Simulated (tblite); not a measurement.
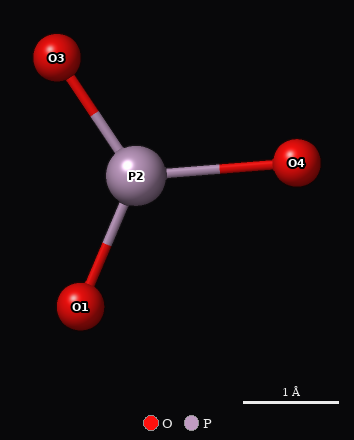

This is the input geometry for a relaxation of PO₃ (charge −1). A ball-and-stick model, seen face on.

Method: tblite 0.8.0, GFN2-xTB geometry optimisation, gas phase.

```xyz
4

O    -0.7624   -1.3190   -0.0289
P    -0.0630    0.0057    0.0636
O    -0.7983    1.3131   -0.0247
O     1.6339    0.0050   -0.0329
```

### Where does the relaxation end?

After 9 geometry steps the energy has fallen by 20.5 kcal/mol. O4 moves most after the best rigid fit: 0.15 Å. By element the largest moves are O 0.15 Å, P 0.10 Å. Among the contacts that change: P2–O4 1.700 → 1.482 Å, O1–P2 1.501 → 1.482 Å. Among the angles between lasting bonds that change: O1–P2–O4 117.5° → 120.0°, O1–P2–O3 122.4° → 120.0°. Cost: 0.02 s on 1 thread of Arm Neoverse V2 (shared host).

Step by step:

| step | E − E(0), kcal/mol |
| --- | --- |
| 0 | 0.00 |
| 1 | -16.18 |
| 2 | -17.29 |
| 3 | -20.06 |
| 4 | -20.32 |
| 5 | -20.45 |
| 6 | -20.51 |
| 7 | -20.53 |
| 8 | -20.53 |
| 9 | -20.53 |

Final geometry:

```xyz
4

O    -0.7277   -1.2881   -0.0058
P     0.0026    0.0012   -0.0059
O    -0.7491    1.2782   -0.0018
O     1.4844    0.0135   -0.0094
```

The end point in the same view:

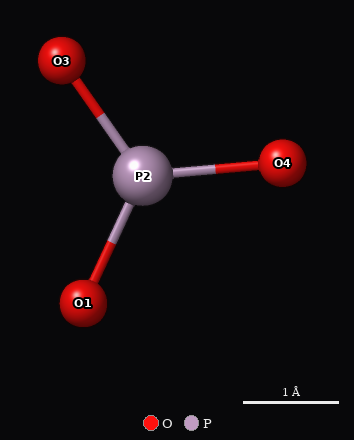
